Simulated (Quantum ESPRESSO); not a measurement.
# 1T-BiTeBr, 1 layer: a series in the field along the normal, part 3 of 4

Aim: how the results for 1T-BiTeBr, 1 layer change with the field along the normal.

Quantum ESPRESSO 7.5; plane-wave DFT, PBE, GBRV ultrasoft pseudopotentials.

So far. Step 2 (Variable-cell relaxation of the reference):  The last row is no step: it is a fresh SCF in the final cell with a new plane-wave basis, -0 meV from the row before.

## (5) Band structure, 0 V/Å

Bands along a path place the edges.

m0.bands.in

```
&control
  prefix = 'm0.bands'
  outdir = './out'
  pseudo_dir = './pseudo'
  calculation = 'bands'
  tefield = .true.
  dipfield = .true.
/
&system
  ibrav = 0
  nat = 3
  ntyp = 3
  ecutwfc = 40
  ecutrho = 200
  occupations = 'smearing'
  smearing = 'fd'
  degauss = 0.002
  edir = 3
  emaxpos = 0.97
  eopreg = 0.04
  eamp = 0.0
  nbnd = 20
/
&electrons
  conv_thr = 1e-07
  mixing_beta = 0.4
  electron_maxstep = 120
  mixing_mode = 'local-TF'
/
ATOMIC_SPECIES
  Br  79.9040  br_pbe_v1.4.uspp.F.UPF
  Bi  208.9804  bi_pbe_v1.uspp.F.UPF
  Te  127.6000  te_pbe_v1.uspp.F.UPF
CELL_PARAMETERS angstrom
  4.27206169500000 0.00000000000000 0.00000000000000
  -2.13603084800000 3.69971395500000 0.00000000000000
  0.00000000000000 0.00000000000000 20.11082310000000
ATOMIC_POSITIONS crystal
  Br  0.666666666700 0.333333333300 0.408191970500
  Bi  0.000000000000 0.000000000000 0.499600689300
  Te  0.333333333300 0.666666666700 0.587668201900
K_POINTS crystal_b
4
  0.0000000000 0.0000000000 0.0000000000 10
  0.5000000000 0.0000000000 0.0000000000 10
  0.3333333333 0.3333333333 0.0000000000 10
  0.0000000000 0.0000000000 0.0000000000 1
```

On the command line:

```
> cp -r out/m0.scf.save out/m0.bands.save
> cp out/m0.scf.xml out/m0.bands.xml
> OMP_NUM_THREADS=1 mpirun -n 4 pw.x -nk 4 -in m0.bands.in > m0.bands.out
```

Log:

```text
[banner, memory and clock lines left out]
Program PWSCF v.7.5 starts

          URL

     Presently no symmetry can be used with electric field

     Atomic positions and unit cell read from directory:
     ./out/m0.bands.save/

     G-vector sticks info

     bravais-lattice index     =            0
     lattice parameter (alat)  =       8.0730  a.u.
     unit-cell volume          =    2145.0238 (a.u.)^3
     number of atoms/cell      =            3
     number of atomic types    =            3
     number of electrons       =        28.00
     number of Kohn-Sham states=           20
     kinetic-energy cutoff     =      40.0000  Ry
     charge density cutoff     =     200.0000  Ry
     Exchange-correlation= SLA  PW   PBE  PBE
                           (   1   4   3   4   0   0   0)

     celldm(1)=   8.073027  celldm(2)=   0.000000  celldm(3)=   0.000000
     celldm(4)=   0.000000  celldm(5)=   0.000000  celldm(6)=   0.000000

     crystal axes: (cart. coord. in units of alat)
               a(1) = (   1.000000   0.000000   0.000000 )
               a(2) = (  -0.500000   0.866025   0.000000 )
               a(3) = (   0.000000   0.000000   4.707522 )

     reciprocal axes: (cart. coord. in units 2 pi/alat)
               b(1) = (  1.000000  0.577350 -0.000000 )
               b(2) = (  0.000000  1.154701  0.000000 )
               b(3) = (  0.000000 -0.000000  0.212426 )

     PseudoPot. # 1 for Br read from file:
     ./pseudo/br_pbe_v1.4.uspp.F.UPF
     Pseudo is Ultrasoft + core correction, Zval =  7.0
     Generated by new atomic code, or converted to UPF format
     Using radial grid of  879 points,  6 beta functions with:
                l(1) =   0
                l(2) =   0
                l(3) =   1
                l(4) =   1
                l(5) =   2
                l(6) =   2
     Q(r) pseudized with  8 coefficients,  rinner =    1.100   1.100   1.100
                                                       1.100   1.100

     PseudoPot. # 2 for Bi read from file:
     ./pseudo/bi_pbe_v1.uspp.F.UPF
     Pseudo is Ultrasoft + core correction, Zval = 15.0
     Generated by new atomic code, or converted to UPF format
     Using radial grid of  899 points,  6 beta functions with:
                l(1) =   0
                l(2) =   0
                l(3) =   1
                l(4) =   1
                l(5) =   2
                l(6) =   2
     Q(r) pseudized with  6 coefficients,  rinner =    1.000   1.000   1.000
                                                       1.000   1.000

     PseudoPot. # 3 for Te read from file:
     ./pseudo/te_pbe_v1.uspp.F.UPF
     Pseudo is Ultrasoft + core correction, Zval =  6.0
     Generated by new atomic code, or converted to UPF format
     Using radial grid of  891 points,  5 beta functions with:
                l(1) =   0
                l(2) =   0
                l(3) =   1
                l(4) =   1
                l(5) =   2
     Q(r) pseudized with  6 coefficients,  rinner =    1.800   1.800   1.800
                                                       1.800   1.800

     atomic species   valence    mass     pseudopotential
     Br                7.00    79.90400     Br( 1.00)
     Bi               15.00   208.98040     Bi( 1.00)
     Te                6.00   127.60000     Te( 1.00)

     No symmetry found

   Cartesian axes

     site n.     atom                  positions (alat units)
         1        Br     tau(   1) = (   0.5000000   0.2886751   1.9215726  )
         2        Bi     tau(   2) = (   0.0000000   0.0000000   2.3518811  )
         3        Te     tau(   3) = (  -0.0000000   0.5773503   2.7664608  )

     number of k points=    31  Fermi-Dirac smearing, width (Ry)=  0.0020
                       cart. coord. in units 2pi/alat
        k(    1) = (   0.0000000   0.0000000   0.0000000), wk =   0.0645161
        k(    2) = (   0.0500000   0.0288675   0.0000000), wk =   0.0645161
        k(    3) = (   0.1000000   0.0577350   0.0000000), wk =   0.0645161
        k(    4) = (   0.1500000   0.0866025   0.0000000), wk =   0.0645161
        k(    5) = (   0.2000000   0.1154701   0.0000000), wk =   0.0645161
        k(    6) = (   0.2500000   0.1443376   0.0000000), wk =   0.0645161
        k(    7) = (   0.3000000   0.1732051   0.0000000), wk =   0.0645161
        k(    8) = (   0.3500000   0.2020726   0.0000000), wk =   0.0645161
        k(    9) = (   0.4000000   0.2309401   0.0000000), wk =   0.0645161
        k(   10) = (   0.4500000   0.2598076   0.0000000), wk =   0.0645161
        k(   11) = (   0.5000000   0.2886751   0.0000000), wk =   0.0645161
        k(   12) = (   0.4833333   0.3175426   0.0000000), wk =   0.0645161
        k(   13) = (   0.4666667   0.3464102   0.0000000), wk =   0.0645161
        k(   14) = (   0.4500000   0.3752777   0.0000000), wk =   0.0645161
        k(   15) = (   0.4333333   0.4041452   0.0000000), wk =   0.0645161
        k(   16) = (   0.4166667   0.4330127   0.0000000), wk =   0.0645161
        k(   17) = (   0.4000000   0.4618802   0.0000000), wk =   0.0645161
        k(   18) = (   0.3833333   0.4907477   0.0000000), wk =   0.0645161
        k(   19) = (   0.3666667   0.5196152   0.0000000), wk =   0.0645161
        k(   20) = (   0.3500000   0.5484828   0.0000000), wk =   0.0645161
        k(   21) = (   0.3333333   0.5773503   0.0000000), wk =   0.0645161
        k(   22) = (   0.3000000   0.5196152   0.0000000), wk =   0.0645161
        k(   23) = (   0.2666667   0.4618802   0.0000000), wk =   0.0645161
        k(   24) = (   0.2333333   0.4041452   0.0000000), wk =   0.0645161
        k(   25) = (   0.2000000   0.3464102   0.0000000), wk =   0.0645161
        k(   26) = (   0.1666667   0.2886751   0.0000000), wk =   0.0645161
        k(   27) = (   0.1333333   0.2309401   0.0000000), wk =   0.0645161
        k(   28) = (   0.1000000   0.1732051   0.0000000), wk =   0.0645161
        k(   29) = (   0.0666667   0.1154701   0.0000000), wk =   0.0645161
        k(   30) = (   0.0333333   0.0577350   0.0000000), wk =   0.0645161
        k(   31) = (   0.0000000   0.0000000   0.0000000), wk =   0.0645161

     Dense  grid:   102639 G-vectors     FFT dimensions: (  40,  40, 180)

     Smooth grid:    73269 G-vectors     FFT dimensions: (  36,  36, 160)

     Check: negative core charge=   -0.000003

     The potential is recalculated from file :
     ./out/m0.bands.save/charge-density

     negative rho (up, down):  4.604E-02 0.000E+00

     Adding external electric field

     Computed dipole along edir(3) :
        Dipole                0.1319 Ry au,          0.3353 Debye
        Dipole field          0.0008 Ry au,

        Potential amp.       -0.0564 Ry
        Total length         36.4838 bohr

     Starting wfcs are   17 randomized atomic wfcs +    3 random wfcs

     Band Structure Calculation
     Davidson diagonalization with overlap

     ethr =  3.57E-10,  avg # of iterations = 49.5

     End of band structure calculation

          k = 0.0000 0.0000 0.0000 (  9131 PWs)   bands (ev):

   -24.8048 -24.8048 -24.7945 -24.7884 -24.7884 -16.5555 -14.0837 -10.4302
    -4.1860  -3.9432  -3.9432  -2.8518  -2.6059  -2.6059  -0.7185   0.2089
     0.2089   2.7167   3.4360   3.7232

          k = 0.0500 0.0289 0.0000 (  9130 PWs)   bands (ev):

   -24.8049 -24.8043 -24.7942 -24.7887 -24.7885 -16.5466 -14.0669 -10.4446
    -4.2228  -4.0099  -3.9682  -2.9663  -2.6292  -2.5828  -0.5608   0.1839
     0.2514   2.7516   3.4669   3.7708

          k = 0.1000 0.0577 0.0000 (  9114 PWs)   bands (ev):

   -24.8054 -24.8030 -24.7935 -24.7896 -24.7886 -16.5205 -14.0168 -10.4890
    -4.3905  -4.1195  -4.0399  -3.2406  -2.6918  -2.5059  -0.2962   0.2296
     0.3664   2.8453   3.5431   3.8987

          k = 0.1500 0.0866 0.0000 (  9122 PWs)   bands (ev):

   -24.8062 -24.8010 -24.7924 -24.7909 -24.7889 -16.4793 -13.9341 -10.5660
    -4.6856  -4.2413  -4.1479  -3.4785  -2.7777  -2.4723  -0.2294   0.5228
     0.5495   2.9778   3.6443   4.0436

          k = 0.2000 0.1155 0.0000 (  9136 PWs)   bands (ev):

   -24.8074 -24.7985 -24.7928 -24.7905 -24.7892 -16.4264 -13.8206 -10.6785
    -5.0276  -4.4172  -4.2781  -3.5907  -2.8715  -2.5402  -0.2038   0.6863
     0.9161   3.1263   3.7459   3.9889

          k = 0.2500 0.1443 0.0000 (  9142 PWs)   bands (ev):

   -24.8089 -24.7959 -24.7944 -24.7894 -24.7887 -16.3665 -13.6791 -10.8276
    -5.3663  -4.6041  -4.4150  -3.6149  -2.9623  -2.6971  -0.1337   0.8296
     1.1539   3.2468   3.7531   4.0699

          k = 0.3000 0.1732 0.0000 (  9174 PWs)   bands (ev):

   -24.8106 -24.7959 -24.7936 -24.7893 -24.7869 -16.3053 -13.5142 -11.0094
    -5.6684  -4.7582  -4.5446  -3.6076  -3.0434  -2.8922  -0.0427   0.9386
     1.2351   3.2458   3.8454   4.3287

          k = 0.3500 0.2021 0.0000 (  9176 PWs)   bands (ev):

   -24.8122 -24.7971 -24.7922 -24.7884 -24.7852 -16.2487 -13.3348 -11.2126
    -5.9140  -4.8657  -4.6559  -3.6060  -3.1104  -3.0710   0.0382   1.0118
     1.2170   3.1395   4.0991   4.6572

          k = 0.4000 0.2309 0.0000 (  9190 PWs)   bands (ev):

   -24.8136 -24.7981 -24.7919 -24.7870 -24.7838 -16.2030 -13.1576 -11.4144
    -6.0933  -4.9289  -4.7407  -3.6342  -3.1892  -3.1603   0.0941   1.0551
     1.1679   3.0228   4.4357   5.0223

          k = 0.4500 0.2598 0.0000 (  9190 PWs)   bands (ev):

   -24.8145 -24.7987 -24.7919 -24.7859 -24.7828 -16.1732 -13.0148 -11.5756
    -6.2019  -4.9583  -4.7936  -3.6811  -3.2401  -3.1911   0.1238   1.0769
     1.1284   2.9399   4.8173   5.3858

          k = 0.5000 0.2887 0.0000 (  9178 PWs)   bands (ev):

   -24.8148 -24.7989 -24.7919 -24.7855 -24.7825 -16.1628 -12.9569 -11.6403
    -6.2383  -4.9662  -4.8116  -3.7038  -3.2519  -3.2014   0.1327   1.0835
     1.1141   2.9103   5.1695   5.2739

          k = 0.4833 0.3175 0.0000 (  9178 PWs)   bands (ev):

   -24.8146 -24.7988 -24.7921 -24.7856 -24.7825 -16.1618 -12.9506 -11.6461
    -6.2320  -4.9778  -4.8359  -3.6978  -3.2644  -3.1906   0.1741   1.0256
     1.1588   2.9306   5.1775   5.2853

          k = 0.4667 0.3464 0.0000 (  9174 PWs)   bands (ev):

   -24.8140 -24.7986 -24.7924 -24.7859 -24.7826 -16.1588 -12.9315 -11.6634
    -6.2133  -5.0223  -4.8909  -3.6847  -3.3146  -3.1441   0.2915   0.9420
     1.2063   2.9919   5.1989   5.3170

          k = 0.4500 0.3753 0.0000 (  9176 PWs)   bands (ev):

   -24.8131 -24.7982 -24.7931 -24.7864 -24.7827 -16.1541 -12.9001 -11.6924
    -6.1826  -5.1136  -4.9446  -3.6745  -3.3847  -3.0759   0.4664   0.8494
     1.2491   3.0948   5.2288   5.3609

          k = 0.4333 0.4041 0.0000 (  9178 PWs)   bands (ev):

   -24.8119 -24.7977 -24.7939 -24.7870 -24.7828 -16.1481 -12.8568 -11.7328
    -6.1405  -5.2342  -4.9977  -3.6782  -3.4462  -3.0066   0.6706   0.7602
     1.2908   3.2413   5.2621   5.4028

          k = 0.4167 0.4330 0.0000 (  9156 PWs)   bands (ev):

   -24.8104 -24.7970 -24.7949 -24.7878 -24.7830 -16.1411 -12.8025 -11.7845
    -6.0885  -5.3588  -5.0621  -3.7027  -3.4768  -2.9508   0.6666   0.8928
     1.3350   3.4338   5.2919   5.4265

          k = 0.4000 0.4619 0.0000 (  9158 PWs)   bands (ev):

   -24.8089 -24.7964 -24.7959 -24.7886 -24.7831 -16.1337 -12.7384 -11.8464
    -6.0291  -5.4714  -5.1417  -3.7364  -3.4790  -2.9164   0.5975   1.0802
     1.3868   3.6749   5.3046   5.4271

          k = 0.3833 0.4907 0.0000 (  9180 PWs)   bands (ev):

   -24.8073 -24.7976 -24.7952 -24.7895 -24.7834 -16.1267 -12.6671 -11.9163
    -5.9677  -5.5591  -5.2342  -3.7623  -3.4683  -2.9044   0.5466   1.2142
     1.4525   3.9641   5.2854   5.4189

          k = 0.3667 0.5196 0.0000 (  9178 PWs)   bands (ev):

   -24.8057 -24.7990 -24.7943 -24.7904 -24.7835 -16.1208 -12.5937 -11.9891
    -5.9161  -5.6064  -5.3332  -3.7746  -3.4556  -2.9088   0.5146   1.2882
     1.5224   4.2900   5.2360   5.4049

          k = 0.3500 0.5485 0.0000 (  9164 PWs)   bands (ev):

   -24.8043 -24.8002 -24.7932 -24.7913 -24.7837 -16.1167 -12.5298 -12.0530
    -5.8905  -5.5976  -5.4293  -3.7763  -3.4472  -2.9194   0.4987   1.3227
     1.5704   4.6032   5.1889   5.3717

          k = 0.3333 0.5774 0.0000 (  9162 PWs)   bands (ev):

   -24.8036 -24.8008 -24.7925 -24.7920 -24.7837 -16.1152 -12.5011 -12.0818
    -5.8867  -5.5589  -5.4934  -3.7749  -3.4449  -2.9249   0.4945   1.3328
     1.5858   4.7403   5.2438   5.2934

          k = 0.3000 0.5196 0.0000 (  9160 PWs)   bands (ev):

   -24.8052 -24.7993 -24.7939 -24.7909 -24.7835 -16.1225 -12.6161 -11.9650
    -5.8756  -5.6551  -5.3169  -3.7942  -3.4407  -2.8966   0.5024   1.2956
     1.5430   4.5273   4.8853   5.3110

          k = 0.2667 0.4619 0.0000 (  9182 PWs)   bands (ev):

   -24.8070 -24.7975 -24.7950 -24.7907 -24.7831 -16.1470 -12.8432 -11.7294
    -5.8357  -5.6643  -5.0751  -3.8415  -3.4116  -2.8228   0.5093   1.1902
     1.4594   4.2019   4.5891   4.9999

          k = 0.2333 0.4041 0.0000 (  9174 PWs)   bands (ev):

   -24.8080 -24.7963 -24.7955 -24.7909 -24.7833 -16.1897 -13.0910 -11.4649
    -5.7526  -5.5645  -4.8266  -3.8479  -3.3795  -2.7294   0.5013   1.0281
     1.3765   3.8796   4.4713   4.6049

          k = 0.2000 0.3464 0.0000 (  9180 PWs)   bands (ev):

   -24.8083 -24.7961 -24.7955 -24.7909 -24.7845 -16.2485 -13.3308 -11.2032
    -5.5827  -5.4096  -4.5935  -3.7625  -3.3633  -2.6332   0.4650   0.8199
     1.3141   3.6259   4.2341   4.4584

          k = 0.1667 0.2887 0.0000 (  9162 PWs)   bands (ev):

   -24.8078 -24.7969 -24.7947 -24.7904 -24.7865 -16.3176 -13.5483 -10.9651
    -5.3184  -5.2142  -4.3940  -3.6063  -3.3351  -2.5445   0.3845   0.5842
     1.2562   3.4353   3.9662   4.2819

          k = 0.1333 0.2309 0.0000 (  9138 PWs)   bands (ev):

   -24.8070 -24.7985 -24.7933 -24.7900 -24.7888 -16.3895 -13.7349 -10.7658
    -5.0224  -4.9222  -4.2408  -3.5085  -3.1830  -2.4746   0.2582   0.3545
     1.1267   3.2469   3.8553   4.0525

          k = 0.1000 0.1732 0.0000 (  9114 PWs)   bands (ev):

   -24.8061 -24.8005 -24.7919 -24.7912 -24.7891 -16.4559 -13.8850 -10.6134
    -4.7397  -4.5307  -4.1366  -3.4516  -2.9453  -2.4435   0.0826   0.1911
     0.8492   3.0524   3.7152   4.0816

          k = 0.0667 0.1155 0.0000 (  9102 PWs)   bands (ev):

   -24.8054 -24.8026 -24.7931 -24.7900 -24.7887 -16.5092 -13.9946 -10.5092
    -4.4481  -4.1987  -4.0625  -3.2906  -2.7511  -2.4796  -0.1631   0.1335
     0.4951   2.8835   3.5748   3.9491

          k = 0.0333 0.0577 0.0000 (  9111 PWs)   bands (ev):

   -24.8049 -24.8042 -24.7941 -24.7888 -24.7884 -16.5436 -14.0613 -10.4495
    -4.2373  -4.0271  -3.9781  -3.0012  -2.6400  -2.5711  -0.5149   0.1722
     0.2710   2.7628   3.4764   3.7862

          k = 0.0000 0.0000 0.0000 (  9131 PWs)   bands (ev):

   -24.8048 -24.8048 -24.7945 -24.7884 -24.7884 -16.5555 -14.0837 -10.4302
    -4.1860  -3.9432  -3.9432  -2.8518  -2.6059  -2.6059  -0.7185   0.2089
     0.2089   2.7167   3.4360   3.7232

     XML data file, pseudopotentials, collected wavefunctions

                                        0.00s GPU  (     403 calls)
```

Run time: 24 s. Hardware: 4 MPI ranks of Arm Neoverse V1, shared host; peak memory 0.41 GiB; 96 s of CPU time.

Numbers from this step:

| Item | Value |
| --- | --- |
| valence top, on the run's zero | -2.443 eV |
| gap by band count | 1.725 eV |

Band numbers count within the set of bands kept for display. The electronic bands at the labelled points (eV, zero at the highest filled level of the SCF mesh; v1 is the highest filled band, c1 the lowest empty one):

```
point     v4     v3     v2     v1    c1    c2    c3    c4
    Γ  -1.46  -0.37  -0.12  -0.12  1.76  2.69  2.69  5.20
    M  -2.33  -1.22  -0.77  -0.72  2.62  3.57  3.60  5.39
    K  -3.01  -1.29  -0.96  -0.44  2.98  3.82  4.07  7.22
    Γ  -1.46  -0.37  -0.12  -0.12  1.76  2.69  2.69  5.20
```

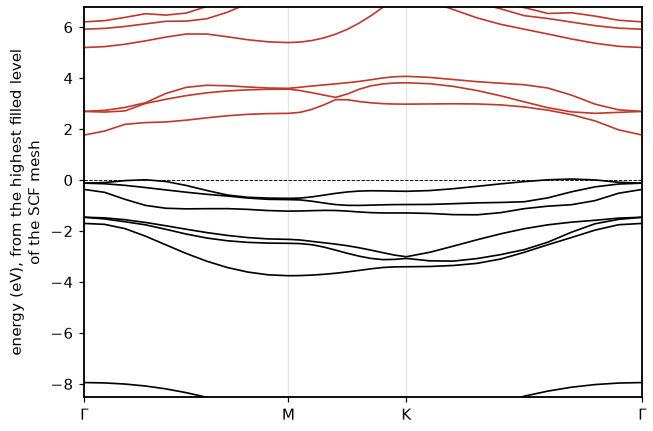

Electronic bands along the path; lines of filled and empty bands in two colours.

Along this path the valence top lies between K and Γ and the conduction bottom at Γ.

## (6) Ground state, 0.05 V/Å

m1.scf.in

```
&control
  prefix = 'm1.scf'
  outdir = './out'
  pseudo_dir = './pseudo'
  calculation = 'scf'
  tprnfor = .true.
  tefield = .true.
  dipfield = .true.
/
&system
  ibrav = 0
  nat = 3
  ntyp = 3
  ecutwfc = 40
  ecutrho = 200
  occupations = 'smearing'
  smearing = 'fd'
  degauss = 0.002
  edir = 3
  emaxpos = 0.97
  eopreg = 0.04
  eamp = 0.00097235
  nbnd = 20
/
&electrons
  conv_thr = 1e-09
  mixing_beta = 0.4
  electron_maxstep = 120
  mixing_mode = 'plain'
  startingpot = 'file'
/
ATOMIC_SPECIES
  Br  79.9040  br_pbe_v1.4.uspp.F.UPF
  Bi  208.9804  bi_pbe_v1.uspp.F.UPF
  Te  127.6000  te_pbe_v1.uspp.F.UPF
CELL_PARAMETERS angstrom
  4.27206169500000 0.00000000000000 0.00000000000000
  -2.13603084800000 3.69971395500000 0.00000000000000
  0.00000000000000 0.00000000000000 20.11082310000000
ATOMIC_POSITIONS crystal
  Br  0.666666666700 0.333333333300 0.408191970500
  Bi  0.000000000000 0.000000000000 0.499600689300
  Te  0.333333333300 0.666666666700 0.587668201900
K_POINTS automatic
  6 6 1 0 0 0
```

On the command line:

```
> cp -r out/m0.scf.save out/m1.scf.save
> OMP_NUM_THREADS=1 mpirun -n 4 pw.x -nk 2 -in m1.scf.in > m1.scf.out
```

Log:

```text
[banner, memory and clock lines left out]
Program PWSCF v.7.5 starts
[...]
number of electrons       =        28.00
     number of Kohn-Sham states=           20
     kinetic-energy cutoff     =      40.0000  Ry
     charge density cutoff     =     200.0000  Ry
[...]
number of k points=    20  Fermi-Dirac smearing, width (Ry)=  0.0020
[...]
Dense  grid:   102639 G-vectors     FFT dimensions: (  40,  40, 180)
[...]
The initial density is read from file :
[...]
negative rho (up, down):  4.604E-02 0.000E+00
[...]
Starting wfcs are   17 randomized atomic wfcs +    3 random wfcs
[...]
negative rho (up, down):  4.608E-02 0.000E+00
[...]
estimated scf accuracy    <       0.00406104 Ry
[...]
negative rho (up, down):  4.604E-02 0.000E+00
[...]
estimated scf accuracy    <       0.04599695 Ry
[...]
negative rho (up, down):  4.604E-02 0.000E+00
[...]
estimated scf accuracy    <       0.00000482 Ry
[...]
negative rho (up, down):  4.605E-02 0.000E+00
[...]
estimated scf accuracy    <       0.00000118 Ry
[...]
negative rho (up, down):  4.605E-02 0.000E+00
[...]
estimated scf accuracy    <       0.00000004 Ry
[...]
negative rho (up, down):  4.605E-02 0.000E+00
[...]
estimated scf accuracy    <       0.00000001 Ry
[...]
negative rho (up, down):  4.605E-02 0.000E+00
[...]
estimated scf accuracy    <          2.8E-09 Ry
[...]
negative rho (up, down):  4.605E-02 0.000E+00
[...]
Computed dipole along edir(3) :
        Dipole                0.1782 Ry au,          0.4530 Debye
        Dipole field          0.0010 Ry au,
        E field amplitude [Ha a.u.]:  9.7235E-04
        Potential amp.       -0.0052 Ry
        Total length         36.4838 bohr
[...]
the Fermi energy is    -1.5590 ev
!    total energy              =    -258.72764920 Ry
     estimated scf accuracy    <          3.8E-10 Ry
     smearing contrib. (-TS)   =      -0.00000000 Ry
     internal energy E=F+TS    =    -258.72764920 Ry
[...]
one-electron contribution =    -713.59903397 Ry
     hartree contribution      =     362.45289657 Ry
     xc contribution           =    -105.14681963 Ry
     ewald contribution        =     197.56546833 Ry
     electric field correction =      -0.00016051 Ry
     convergence has been achieved in   8 iterations
     negative rho (up, down):  4.605E-02 0.000E+00
[...]
Total force =     0.004587     Total SCF correction =     0.000048
[...]
```

It took 27 s on 4 MPI ranks; peak memory 0.63 GiB; 1.8 min of CPU time.

Read from the output:

- free energy: -3520.1690 eV
- Fermi energy: -1.559 eV
- dipole along the normal: 0.09431 e·Å
- valence top, on the run's zero: -2.468 eV
- conduction bottom, on the run's zero: -0.7052 eV
- gap by band count: 1.763 eV

[end of part 3 of 4]

[Logs are printed without paths, hosts, clocks, repeated set-up lines and the standing remarks that a program may print on its own settings, such as how far it seeks lower states.]

[Hosts, paths, dates, database ids (printed as entryN), source tags and the programs' standing remarks are cut or masked in the printed files.]

[Maps of the electrostatic potential energy from the unnamed code leave out the sawtooth potential of an applied field or a dipole correction, so their vacuum need not be flat; planar profiles and work functions include it.]
